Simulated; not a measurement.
# ScHF: from a guess to a relaxed structure

The task: take a trial cell of ScHF to zero force and stress.

Program: an electronic-structure code. Level of theory: DFT PBE+D3(BJ), scalar-relativistic, plane waves, PAW. These are calculated values, not measurements.

1 further run of the same task is left out (it didn't finish).

## (1) The system as given

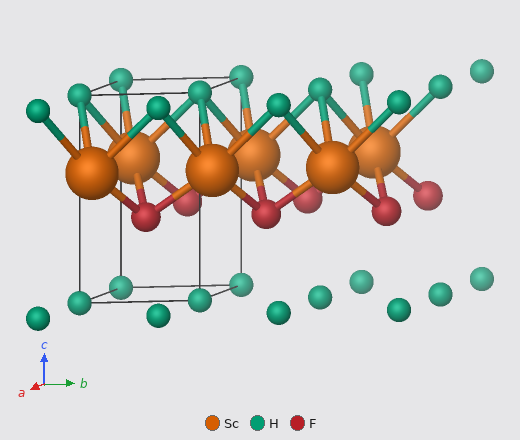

Start, viewed slightly off an axis; scandium orange, hydrogen teal, fluorine red. 2×3×1 cells are drawn. Atoms on the faces are drawn again on the opposite ones.

Structure file:

```xyz
3
Lattice="3.0315 0.0000 0.0000 -1.5157 2.6254 0.0000 0.0000 0.0000 5.1991" Properties=species:S:1:pos:R:3 pbc="T T T"
Sc    1.5158    0.8751    3.4847
H     0.0000    0.0000    0.0000
F     0.0000    1.7502    2.2361
```

The cell is invented: close-packed anion layers stacked AB|A, with sites between them filled layer by layer (P3m1, No. 156). Its size is a rough estimate.

## (2) The guess as it stands, on a coarse mesh

input.yaml

```yaml
crystal:
  lattice:
    - [3.0315, 0.0, 0.0]
    - [-1.51575, 2.62535601, 0.0]
    - [0.0, 0.0, 5.19913552]
  atoms:
    - { symbol: Sc, position: [0.66666667, 0.33333333, 0.67025277] }
    - { symbol: H, position: [0.0, 0.0, 0.0] }
    - { symbol: F, position: [0.33333333, 0.66666667, 0.43008457] }
basis:
  ecutwfc: 420
kpoints:
  mp_grid: { grid: [6, 6, 4] }
hamiltonian:
  xc: pbe
  dispersion: d3bj
scf:
  occupations: { method: gaussian, width: 0.1 }
  lower_state_search: "off"
output:
  forces: true
  stress: true
  eigenvalues: true
```

The run is started by

```sh
dft run input.yaml --threads 1 --pin off --max-ram 2048MiB --backend cpu --events-out ev --progress --plain --runs-dir out
```

What it wrote, shortened:

```text
[...]
SCF converged after 8 iterations
Free energy (F): -2961.989561 eV
[...]
E sigma→0 (E₀):  -2961.978775 eV
Entropy (-TS):   -0.021573 eV (-7.191 meV/atom)
Fermi energy:    6.451460 eV
[...]
--- Forces (eV/Å), atoms counted from 1 ---
  atom   1  Sc     0.00000000     0.00000000     1.72613513
  atom   2  H     -0.00000000    -0.00000000    -1.89157929
  atom   3  F      0.00000000     0.00000000     0.16543098
[...]
--- Stress (GPa, compression-positive) ---
        2.748627       0.000000      -0.000000
        0.000000       2.748627       0.000000
       -0.000000       0.000000     -13.353302
  P = ⅓ Tr σ = -2.6187 GPa (-26.187 kbar)
--- Band table (eV; the first three rows and the last of 24) ---
  k-point 0: bands = ["-43.5730", "-22.5702", "-21.8760", "-21.8760", "-18.8395", "-1.0932", "-0.3218", "-0.3218", "1.6084", "6.6407", "8.0958", "8.0958", "9.6883", "9.6883"]
[...]
```

It took 2 s on 1 thread of Arm Neoverse V2, shared host; peak memory 0.29 GiB.

From the probe: pressure -2.6 GPa, largest force 1.89 eV/Å, gap on this mesh none (metal). A guess like this is first relaxed loosely on the coarse mesh.

## (3) Spin check on a coarse mesh

Changes to input.yaml since step 2:

```diff
@@ -8,3 +8,3 @@
     - { symbol: H, position: [0.0, 0.0, 0.0] }
-    - { symbol: F, position: [0.33333333, 0.66666667, 0.43008457] }
+    - { symbol: F, position: [0.33333333, 0.66666667, 0.43008457], spin: 1.0 }
 basis:
@@ -23 +23,4 @@
   eigenvalues: true
+  populations: true
+magnetization:
+  spin_polarized: true
```

The run is started by

```sh
dft run input.yaml --threads 1 --pin off --max-ram 2048MiB --backend cpu --events-out ev --progress --plain --runs-dir out
```

What it wrote, shortened:

```text
[...]
SCF converged after 20 iterations
Magnetization: 0.9639 μB (9.9820 up, 9.0180 down)
Absolute magnetization: 1.0324 μB (∫|ρ↑−ρ↓|, with the PAW one-centre terms)
Spin contamination: 0.0077 ħ² per cell (⟨S²⟩ above its minimum at these occupations)
Per-site moments (μB) at R_I (Å): [(0.45042301978653676, 0.8868750070497777), (-0.023268640451964254, 1.010624995487351), (0.03835854066743122, 0.8868750070497777)]
Free energy (F): -2962.071078 eV
[...]
E sigma→0 (E₀):  -2962.069614 eV
Entropy (-TS):   -0.002926 eV (-0.975 meV/atom)
Fermi energy:    6.497404 eV
[...]
--- Forces (eV/Å), atoms counted from 1 ---
  atom   1  Sc     0.00000000     0.00000000     1.50435745
  atom   2  H     -0.00000000    -0.00000000    -1.79264045
  atom   3  F      0.00000000     0.00000000     0.28834739
[...]
--- Stress (GPa, compression-positive) ---
        3.373623       0.000000      -0.000000
        0.000000       3.373623      -0.000000
       -0.000000       0.000000     -13.062679
  P = ⅓ Tr σ = -2.1051 GPa (-21.051 kbar)
--- Band table (eV; the first three rows and the last of 48) ---
  k-point 0 ↑: bands = ["-43.8828", "-22.7813", "-22.2297", "-22.2297", "-18.8995", "-1.2226", "-0.3688", "-0.3688", "1.5026", "6.2255", "7.6196", "7.6196", "9.4908", "9.4908"]
[...]
--- Löwdin populations: 3 sites ---
  site symbol       q [e]    m [muB]
     0     Sc     10.2086     0.9526
     1      H      1.2627    -0.0468
     2      F      7.4438     0.0341
  spilling = 0.004468 (of n_electrons = 19.000000)
```

Wall time 6.2 s (1 thread of Arm Neoverse V2, shared host); peak memory 0.3 GiB.

By site:

```tsv
atom	moment in the atom's sphere (μB)	Löwdin electrons
Sc1	0.45	10.21
H2	-0.02	1.26
F3	0.04	7.44
```

The same cell is solved with trial moments on F. The largest site moment that stays is 0.45 μB and the cell's total 0.96 μB. The workflow keeps spin only above 0.25 μB on a site, so spin is kept from here on.

(Continued in part 2 of 2.)
